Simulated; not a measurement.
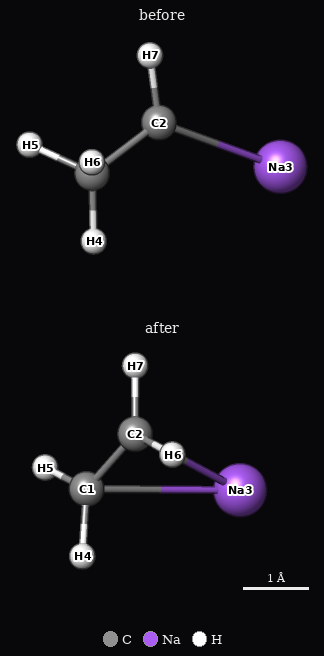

The structure of C2H4Na (charge +1) before (top) and after (bottom) a relaxation, at one scale.

A ball-and-stick model, seen at a tilt.

Level of theory: RKS PBE0-D4/def2-TZVP.

Input file:
```yaml
crystal:
  periodic: [false, false, false]
  atoms:
    - {symbol: C, position_ang: [-0.656880, 0.237610, -0.199580]}
    - {symbol: C, position_ang: [0.681590, -0.059810, 0.194610]}
    - {symbol: Na, position_ang: [1.761160, -2.267110, 0.617940]}
    - {symbol: H, position_ang: [-1.312310, -0.616340, -0.343170]}
    - {symbol: H, position_ang: [-0.630570, 0.878030, -1.097730]}
    - {symbol: H, position_ang: [-1.083390, 0.949530, 0.527730]}
    - {symbol: H, position_ang: [1.240410, 0.878090, 0.300200]}
basis:
  gaussian: {orbitals: def2-TZVP}
total_charge: 1
hamiltonian: {xc: pbe0, dispersion: d4}
relax: {f_tol: 0.005, max_steps: 200}
```

Launched with:
```bash
dft run in.yaml --threads 2 --pin off --events-out ev --progress --plain --max-ram 4352MiB
```

### Summarise the run.

After 31 accepted moves (33 points after the start) the energy has fallen by 2.531 eV. Largest force component: 0.43 eV/Å at the start, 0.0017 eV/Å at the end. The line search rejected the trial steps at points 14, 23 of the run, counted from 0. H6 moves most after the best rigid fit: 1.30 Å. By element the largest moves are H 1.30 Å, C 0.89 Å, Na 0.71 Å. Some distances before and after: C1–H6 1.104 → 2.115 Å, C2–H6 2.060 → 1.087 Å, C1–Na3 3.576 → 2.725 Å, C2–Na3 2.493 → 2.722 Å. New bonds form: C2–H6 (2.06 → 1.09 Å). Bonds break: C1–H6 (1.10 → 2.12 Å). Among the angles between lasting bonds that change: C1–C2–Na3 129.6° → 76.0°, Na3–C2–H7 121.3° → 99.5°, C2–C1–H5 108.9° → 121.5°.

Cost: the PBE0-D4/def2-TZVP relaxation behind this (7 atoms in its input) took 25 s of wall time on 2 threads of AMD EPYC 9R45. The host was shared, and the program was a development build.
